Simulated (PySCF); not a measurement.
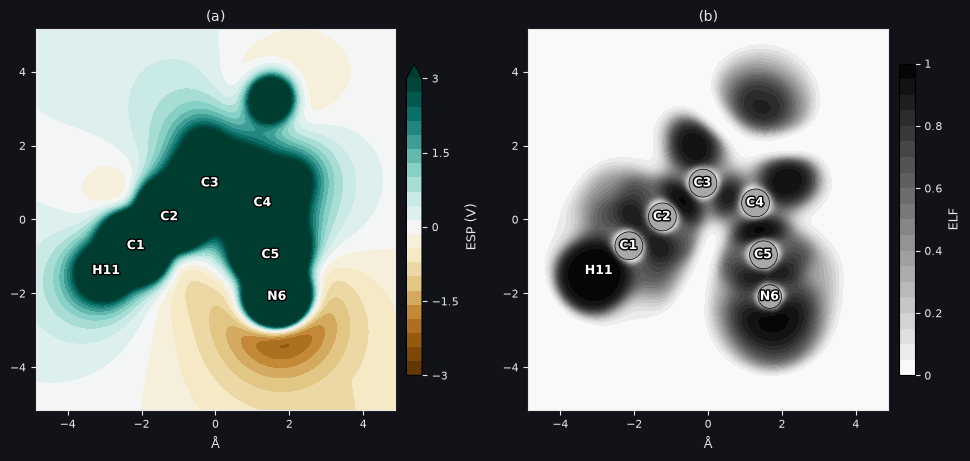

Figure. C₇H₅F₂N. (a) electrostatic potential; (b) electron localisation function on the plane of atoms C3, C4 and C5. Grey discs cover the atomic cores in the ELF map.

Geometry: GFN2-xTB.

Method: PySCF, PBE0/def2-SVPD, SCF density, gas phase.

The calculation's input:

```
{"job": {"kind": "uv", "xc": "PBE0", "basis": "def2-SVPD", "nstates": 6, "ntriplets": 2}, "charge": 0, "multiplicity": 1}
C      2.404457    -1.864505     0.134157
C      1.593193    -1.051495    -0.204316
C      0.622853    -0.074039    -0.584073
C      0.201258     0.994190     0.412875
C      0.767861     0.991549     1.716562
N      1.224003     0.986637     2.765279
C     -0.745821    -0.122044     0.037706
C     -1.955029     0.201182    -0.802469
F     -1.669572     1.140148    -1.737423
F     -2.948761     0.718897    -0.038499
H      3.121423    -2.575756     0.416787
H      0.686905     0.243077    -1.619524
H     -0.005649     1.984590     0.022696
H     -0.939585    -0.884306     0.783165
H     -2.361950    -0.680135    -1.324836
```

Command:

```sh
OMP_NUM_THREADS=1 python probes_run.py task.json out
```

Question: What do the fields say about this system?

Answer:
- The plane passes through C, N and H nuclei.
- C–N (1.14 Å): the ELF peaks at about 0.85 between the atoms; a short, multiple covalent bond.
- C–C (1.20 Å): the ELF peaks at about 0.80 between the atoms; a short, multiple covalent bond.
- C–H (1.05 Å): the ELF climbs to about 1 towards the hydrogen, as it does in any bond to H: a covalent bond by its length.
- The ELF also peaks beside N6 and F9, away from the bonds: lone-pair regions.
- Outside the dense part of the molecule the potential is most negative (−2.2 V) near N6.

The TDDFT PBE0/def2-SVPD run behind this (15 atoms in its input) took 2.6 min of wall time on one thread (processor not recorded).
